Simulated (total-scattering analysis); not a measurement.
# Thermal motion in wurtzite GaN

432 atoms of wurtzite GaN were heated step by step at zero pressure. The method: classical molecular dynamics, bond-order potential (Nord, Albe, Erhart and Nordlund, J. Phys.: Condens. Matter 15, 5649 (2003)). On the left stands the X-ray G(r) at three temperatures, each an average over 5.2 ps, on the right the mean square displacement along one direction. The runs at 2760 and 4210 K are left out, neither a sound crystal nor a full liquid.

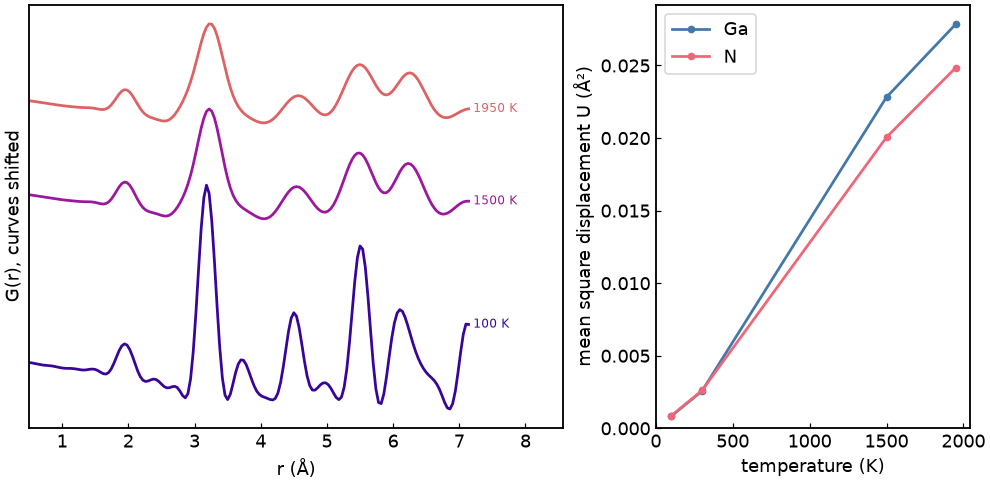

The peaks of G(r) are the distances between atoms; small ripples between them can come from the limited range of Q. Heating makes them wider and lower, since every atom swings further: U of Ga grows from 0.0026 Å² at 300 K to 0.028 Å² at 1950 K. Over that range T rises 6.5-fold and U between 9.6-fold (N) and 10.9-fold (Ga), more than in proportion, since the vibrations aren't quite harmonic. The motion is classical, so U goes to zero with the temperature; real atoms keep their zero-point motion. None of the runs shown melted in its few picoseconds. A small perfect crystal without a surface can be heated well beyond its melting point before it melts.

Unless a measurement is named, the values are calculated.

The run (LAMMPS, dynamics of 58053 steps in all, GaN, 432 atoms) took 77 s on 1 thread of Arm Neoverse V1, shared host.
